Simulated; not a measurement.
# ZnS: p-type power factor against doping

ZnS, hexagonal, space group P6₃mc (No. 186), with a = 3.807 Å and c = 6.246 Å, at 300 K. The bands were computed in the unnamed code with r²SCAN on 18 × 18 × 8 k-points. The curves assume rigid bands and one relaxation time τ for all carriers.

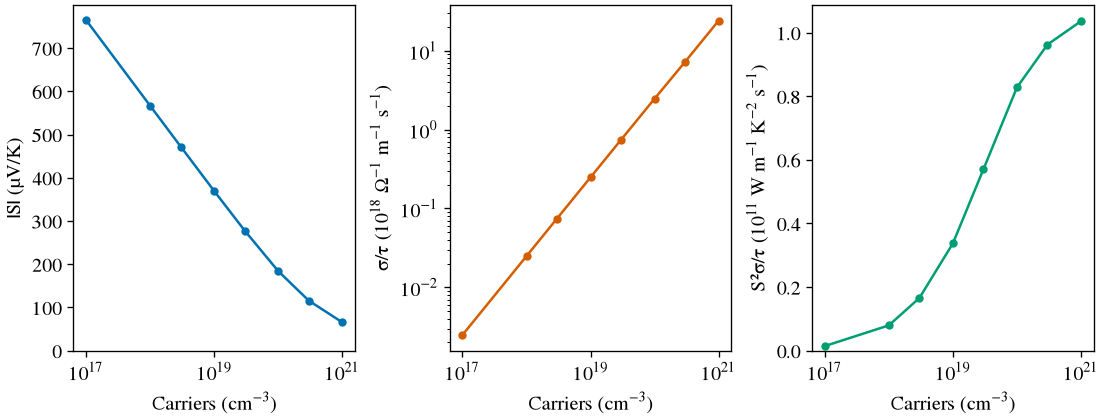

More holes conduct better but lower |S|; S²σ weighs the two. Here S²σ/τ still rises at 10²¹ cm⁻³, the heaviest doping shown, where |S| is 66 µV/K. To turn this into a power factor one needs τ, which these bands don't give: with τ = 10 fs it would be 10 µW cm⁻¹ K⁻². Dopants may not dissolve in such amounts. ZnS usually takes another structure.

Measured cost of this study's runs, whether or not they are used above (unnamed code, r2SCAN, ZnS, 4 atoms, k-mesh 6×6×4, cutoff 500 eV), all on 4 threads of Intel Xeon at 2.50GHz (Skylake/Cascade Lake), shared host:

| run | dense mesh | runs | wall time |
| --- | --- | --- | --- |
| SCF | – | 1 | 7.4 s |
| cell relaxation | – | 2 | 30 to 35 s each |
| SCF, dense-mesh levels and bands, from a saved state | 18×18×8 | 1 | 36 s |
| SCF and states at listed k-points, from a saved state | – | 3 | 9.5 to 27 s each |

Each time is that of one step. Some steps read the files of earlier runs, which need not all be listed here.
